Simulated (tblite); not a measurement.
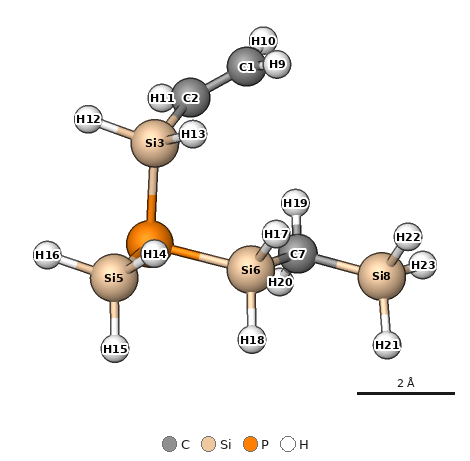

The input geometry (ball-and-stick view, seen at a tilt; atoms are numbered from 1 in the order of the input). Bond lengths as drawn: C–C 1.34 Å, C–H 1.08 to 1.09 Å, C–Si 1.85 Å, H–Si 1.47 to 1.49 Å and P–Si 2.18 to 2.22 Å.

**Run report: C3H15PSi4, geometry relaxation (part 1 of 2)**

System: C3H15PSi4.
Method: GFN2-xTB geometry optimisation, gas phase (tblite 0.8.0).

It belongs to a series of runs on one base structure; here: H on Si replaced by CH2SiH3.

### Input
```
{"job": {"kind": "relax", "xc": "GFN2-xTB", "basis": "xTB"}, "charge": 0, "multiplicity": 1}
C     -1.960200     2.213800    -1.054500
C     -2.215900     0.913700    -1.225600
Si    -2.204200    -0.373100     0.098700
P     -0.595300    -1.777700    -0.352100
Si    -0.863700    -2.945300     1.513600
Si     1.091400    -0.572200     0.379200
C      1.719200     0.494700    -0.991100
Si     3.128600     1.471700    -0.288200
H     -1.737500     2.652400    -0.084000
H     -2.001200     2.890600    -1.900600
H     -2.441400     0.523700    -2.207200
H     -3.504300    -1.103700     0.058200
H     -2.049400     0.257000     1.438000
H     -0.889000    -2.063000     2.695200
H      0.254000    -3.897700     1.635300
H     -2.139200    -3.695100     1.429200
H      0.676200     0.223300     1.565200
H      2.149400    -1.530600     0.803800
H      0.941100     1.167500    -1.355100
H      2.060400    -0.113100    -1.828200
H      4.214900     0.592800     0.189900
H      2.672600     2.341000     0.824900
H      3.688800     2.356100    -1.334400
```

The first line tells a small driver script what to run in tblite; the rest is the geometry in Å.

Run on 1 CPU thread, shared host.

Command:
```bash
OMP_NUM_THREADS=1 python <driver script> task.json out
```

### Output
```
step      E/eV     max force
  0    -638.39263    1.462
  1    -638.47382    0.795
  2    -638.50576    0.529
  3    -638.51724    0.281
  4    -638.53111    0.303
  5    -638.54105    0.320
  6    -638.54843    0.172
  7    -638.55401    0.130
  8    -638.55962    0.178
  9    -638.56509    0.195
 10    -638.56958    0.143
 11    -638.57352    0.146
 12    -638.57755    0.130
 13    -638.58156    0.179
 14    -638.58532    0.159
 15    -638.58880    0.129
 16    -638.59219    0.148
 17    -638.59527    0.153
 18    -638.59742    0.124
 19    -638.59882    0.082
 20    -638.60017    0.115
 21    -638.60191    0.148
 22    -638.60413    0.159
 23    -638.60646    0.144
 24    -638.60836    0.104
 25    -638.60967    0.087
 26    -638.61058    0.076
 27    -638.61127    0.061
 28    -638.61193    0.074
 29    -638.61274    0.074
 30    -638.61377    0.087
 31    -638.61484    0.083
 32    -638.61574    0.060
 33    -638.61649    0.060
 34    -638.61723    0.064
 35    -638.61807    0.084
 36    -638.61892    0.071
 37    -638.61968    0.059
 38    -638.62040    0.061
 39    -638.62128    0.105
 40    -638.62237    0.121
 41    -638.62346    0.083
 42    -638.62426    0.058
 43    -638.62481    0.048
 44    -638.62535    0.077
 45    -638.62598    0.081
 46    -638.62658    0.063
 47    -638.62701    0.043
 48    -638.62726    0.039
 49    -638.62748    0.046
 50    -638.62774    0.043
 51    -638.62800    0.049
 52    -638.62821    0.040
 53    -638.62842    0.043
 54    -638.62871    0.044
 55    -638.62908    0.059
 56    -638.62950    0.052
 57    -638.62988    0.040
 58    -638.63023    0.045
 59    -638.63065    0.049
 60    -638.63115    0.059
 61    -638.63164    0.061
 62    -638.63206    0.061
 63    -638.63248    0.052
 64    -638.63297    0.067
 65    -638.63348    0.058
 66    -638.63386    0.038
 67    -638.63407    0.027
 68    -638.63423    0.030
 69    -638.63438    0.030
 70    -638.63454    0.027
 71    -638.63469    0.026
 72    -638.63485    0.030
 73    -638.63500    0.031
 74    -638.63514    0.023
 75    -638.63522    0.021
 76    -638.63527    0.018
 77    -638.63532    0.022
 78    -638.63539    0.019
 79    -638.63545    0.016
 80    -638.63548    0.010
 81    -638.63550    0.009
```

### Trajectory as extended XYZ (Å, eV, eV/Å), 10 of the 82 frames kept, from step=0 to step=81
```
23
Properties=species:S:1:pos:R:3:forces:R:3 step=0 energy=-638.39263
C    -1.9602    2.2138   -1.0545   -0.2220  -0.5190  -0.2860
C    -2.2159    0.9137   -1.2256    0.1700   1.0640  -0.0150
Si   -2.2042   -0.3731    0.0987   -0.9310   0.0280   0.8190
P    -0.5953   -1.7777   -0.3521    0.0830  -0.8090  -0.0890
Si   -0.8637   -2.9453    1.5136   -0.1130  -0.4430   0.1780
Si    1.0914   -0.5722    0.3792    0.0410  -0.6300   0.9670
C     1.7192    0.4947   -0.9911   -0.1490   0.2470  -0.6450
Si    3.1286    1.4717   -0.2882    1.0650   0.9640   0.2730
H    -1.7375    2.6524   -0.0840   -0.0680  -0.2280  -0.3400
H    -2.0012    2.8906   -1.9006    0.0980   0.0530   0.1990
H    -2.4414    0.5237   -2.2072    0.0180   0.2140  -0.2070
H    -3.5043   -1.1037    0.0582    0.3580   0.1360   0.0490
H    -2.0494    0.2570    1.4380   -0.0720  -0.1060  -0.2410
H    -0.8890   -2.0630    2.6952   -0.0050  -0.1470  -0.1080
H     0.2540   -3.8977    1.6353   -0.1430   0.1690  -0.0310
H    -2.1392   -3.6951    1.4292    0.2880   0.2190  -0.0050
H     0.6762    0.2233    1.5652    0.1660  -0.1250  -0.1950
H     2.1494   -1.5306    0.8038   -0.2600   0.2370  -0.0420
H     0.9411    1.1675   -1.3551    0.0240  -0.1040  -0.0800
H     2.0604   -0.1131   -1.8282   -0.1140   0.0410  -0.0240
H     4.2149    0.5928    0.1899   -0.2440   0.1340  -0.0680
H     2.6726    2.3410    0.8249    0.0920  -0.2570  -0.2560
H     3.6888    2.3561   -1.3344   -0.0860  -0.1380   0.1450
23
Properties=species:S:1:pos:R:3:forces:R:3 step=9 energy=-638.56509
C    -1.9734    2.2248   -1.0819   -0.0090  -0.1950   0.0070
C    -2.2351    0.9358   -1.2482    0.0260   0.0820   0.0470
Si   -2.2554   -0.3648    0.1162   -0.0860   0.1140  -0.0960
P    -0.6375   -1.8367   -0.3219    0.0220  -0.0130   0.0590
Si   -0.8691   -3.0072    1.5476   -0.0180  -0.0130  -0.0070
Si    1.0847   -0.6201    0.3883    0.0730   0.0500   0.0060
C     1.7342    0.5129   -0.9766    0.1120   0.0180   0.0940
Si    3.1844    1.5385   -0.3133   -0.0260  -0.0180   0.0090
H    -1.7498    2.6306   -0.1101   -0.0150   0.0420   0.0460
H    -1.9696    2.9284   -1.8997    0.0230   0.0150  -0.0260
H    -2.4369    0.5780   -2.2512   -0.0210  -0.0040  -0.0060
H    -3.5180   -1.1143    0.0834    0.0060   0.0380   0.0140
H    -2.0801    0.2594    1.4403   -0.0540   0.0010  -0.0850
H    -0.8935   -2.1070    2.7070   -0.0040  -0.1130   0.0270
H     0.2724   -3.9167    1.6461   -0.0800   0.0000   0.0120
H    -2.1507   -3.7029    1.4368    0.0590  -0.0440   0.0470
H     0.7124    0.1961    1.5544   -0.0120  -0.0110   0.0340
H     2.1422   -1.5335    0.8330   -0.0120  -0.0560  -0.0140
H     0.9460    1.1574   -1.3536   -0.1080   0.0950   0.0190
H     2.0518   -0.0916   -1.8198    0.0810  -0.0730  -0.1060
H     4.2099    0.6171    0.1869    0.0090   0.0890  -0.0720
H     2.6964    2.3396    0.8140    0.0630   0.0450  -0.0850
H     3.7301    2.4033   -1.3677   -0.0310  -0.0500   0.0750
23
Properties=species:S:1:pos:R:3:forces:R:3 step=18 energy=-638.59742
C    -1.9696    2.2298   -1.0912   -0.0050  -0.0910   0.0200
C    -2.2520    0.9483   -1.2762    0.0190   0.0170   0.0140
Si   -2.2951   -0.3569    0.0865   -0.0440   0.1120  -0.0290
P    -0.6508   -1.8259   -0.2727   -0.0030  -0.0350  -0.0130
Si   -0.8862   -3.0418    1.5700   -0.0020  -0.0210   0.0360
Si    1.1087   -0.6286    0.4007   -0.0060   0.0130  -0.0140
C     1.7543    0.5152   -0.9670    0.0530   0.0370   0.0830
Si    3.2017    1.5664   -0.3296    0.0180   0.0040  -0.0070
H    -1.7729    2.6268   -0.1091    0.0230   0.0120   0.0290
H    -1.9242    2.9433   -1.9012   -0.0210  -0.0240  -0.0020
H    -2.4463    0.6122   -2.2884    0.0150  -0.0450   0.0130
H    -3.5606   -1.1005    0.0908    0.0200   0.0030  -0.0660
H    -2.1492    0.2966    1.3947   -0.0040   0.0430   0.0170
H    -0.9044   -2.2169    2.7796   -0.0170   0.0120   0.0330
H     0.2442   -3.9612    1.6564    0.0220  -0.0200  -0.0410
H    -2.1446   -3.7751    1.4752   -0.0240  -0.0070  -0.0340
H     0.7356    0.1734    1.5770    0.0300   0.0140   0.0150
H     2.1332   -1.5863    0.8315    0.0090   0.0020  -0.0340
H     0.9487    1.1586   -1.3182   -0.0320   0.0390   0.0120
H     2.0712   -0.0664   -1.8318    0.0040  -0.0470   0.0330
H     4.2627    0.6739    0.1412   -0.0120   0.0280  -0.0020
H     2.7451    2.4137    0.7749    0.0080  -0.0230  -0.0280
H     3.7457    2.4284   -1.3830   -0.0510  -0.0240  -0.0360
23
Properties=species:S:1:pos:R:3:forces:R:3 step=27 energy=-638.61127
C    -1.9624    2.2225   -1.0917    0.0030  -0.0120  -0.0130
C    -2.2467    0.9438   -1.2839    0.0310   0.0080  -0.0010
Si   -2.3127   -0.3398    0.0908   -0.0250   0.0460  -0.0260
P    -0.6704   -1.8164   -0.2270    0.0450  -0.0120  -0.0330
Si   -0.8994   -3.0664    1.5947   -0.0040  -0.0150  -0.0080
Si    1.1081   -0.6303    0.4193    0.0200   0.0240   0.0120
C     1.7605    0.5238   -0.9337    0.0160   0.0110   0.0070
Si    3.2195    1.5854   -0.3441   -0.0170  -0.0040  -0.0020
H    -1.7695    2.6150   -0.1056    0.0050   0.0030  -0.0190
H    -1.9137    2.9374   -1.8996    0.0010   0.0070  -0.0030
H    -2.4338    0.6006   -2.2952    0.0160  -0.0010   0.0180
H    -3.5728   -1.0856    0.0311   -0.0120  -0.0130   0.0140
H    -2.1956    0.3561    1.3792   -0.0250  -0.0150   0.0410
H    -0.9252   -2.2799    2.8309   -0.0020  -0.0070   0.0000
H     0.2323   -3.9887    1.6255    0.0250   0.0030   0.0030
H    -2.1486   -3.8107    1.4674   -0.0390   0.0070  -0.0150
H     0.7759    0.1714    1.6055    0.0090   0.0000   0.0600
H     2.1337   -1.6085    0.7933    0.0170  -0.0120   0.0150
H     0.9575    1.1735   -1.2829   -0.0110  -0.0140  -0.0140
H     2.0729   -0.0693   -1.7927   -0.0320  -0.0020  -0.0180
H     4.3020    0.7162    0.1209   -0.0190   0.0270  -0.0100
H     2.7737    2.4511    0.7491    0.0200  -0.0040  -0.0030
H     3.7100    2.4259   -1.4412   -0.0210  -0.0250  -0.0050
23
Properties=species:S:1:pos:R:3:forces:R:3 step=36 energy=-638.61892
C    -1.9463    2.2256   -1.1022   -0.0190  -0.0100  -0.0140
C    -2.2264    0.9447   -1.2881    0.0240  -0.0010   0.0250
Si   -2.3182   -0.3291    0.0965   -0.0310   0.0480  -0.0320
P    -0.6628   -1.7929   -0.2002    0.0610  -0.0190  -0.0130
Si   -0.9111   -3.0870    1.5873    0.0040   0.0150   0.0110
Si    1.1228   -0.6205    0.4591   -0.0040  -0.0070  -0.0140
C     1.7501    0.5267   -0.9144   -0.0080  -0.0030   0.0250
Si    3.2161    1.5994   -0.3616   -0.0250  -0.0200  -0.0190
H    -1.7581    2.6246   -0.1167   -0.0170  -0.0100  -0.0460
H    -1.9022    2.9388   -1.9127    0.0310  -0.0200   0.0040
H    -2.4015    0.5868   -2.2980    0.0110   0.0440   0.0550
H    -3.5747   -1.0793    0.0099   -0.0070  -0.0210  -0.0050
H    -2.2563    0.3570    1.3940    0.0110   0.0030   0.0230
H    -0.9416   -2.3341    2.8438   -0.0050   0.0130   0.0090
H     0.2331   -3.9959    1.6093   -0.0240  -0.0140  -0.0110
H    -2.1720   -3.8102    1.4399    0.0120  -0.0070  -0.0250
H     0.8223    0.1552    1.6738    0.0120  -0.0110  -0.0120
H     2.1479   -1.6168    0.7903    0.0050   0.0110   0.0190
H     0.9413    1.1688   -1.2659   -0.0170   0.0010   0.0420
H     2.0428   -0.0766   -1.7746    0.0100  -0.0020   0.0290
H     4.3185    0.7555    0.1018   -0.0200  -0.0030  -0.0270
H     2.8050    2.4775    0.7359   -0.0070   0.0020  -0.0340
H     3.6667    2.4089   -1.4972    0.0030   0.0140   0.0080
```

Run time: the GFN2-xTB geometry optimisation behind this (23 atoms in its input) took 1 s of wall time on one thread of Arm Neoverse V2, with a peak memory of 0.19 GiB. The machine was shared with other jobs, which can slow a run.
